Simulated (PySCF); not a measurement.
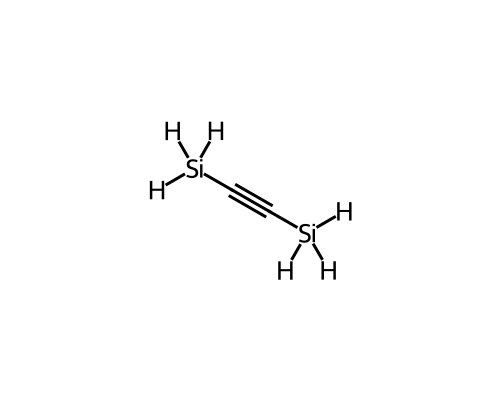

Structural formula above. The computed structure is the end point of a PBE0-D3(BJ)/def2-SVP optimisation. No frequency run is at hand to confirm it as a minimum.

Describe the 3D structure.

The molecule is C2H6Si2. As SMILES it reads `[SiH3]C#C[SiH3]`. It has no ring. Among its groups: alkyne, Si–H bond. Coordination: 2 Si tetrahedral; 2 C linear.

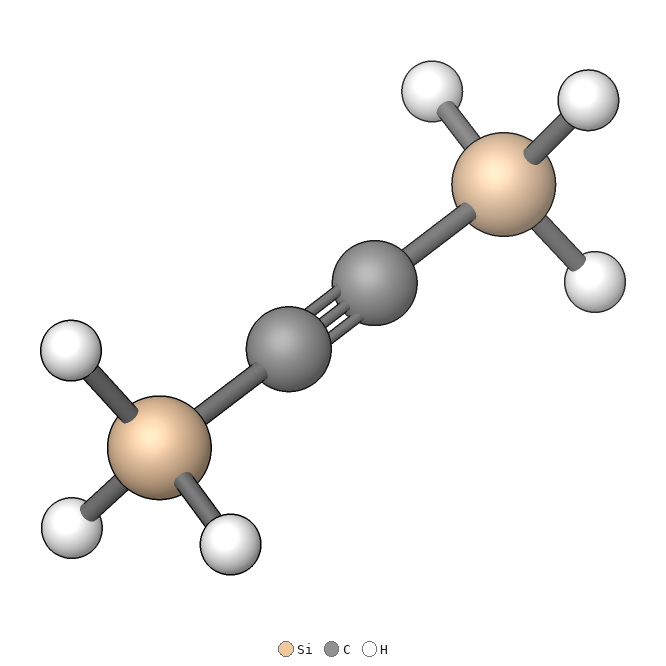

Timing: the PBE0-D3(BJ)/def2-SVP geometry optimisation behind this (10 atoms in its input) took 20 s (wall time) on one thread of Intel Xeon Platinum 8488C, with a peak memory of 0.39 GiB. The host was shared, so the time is rough.
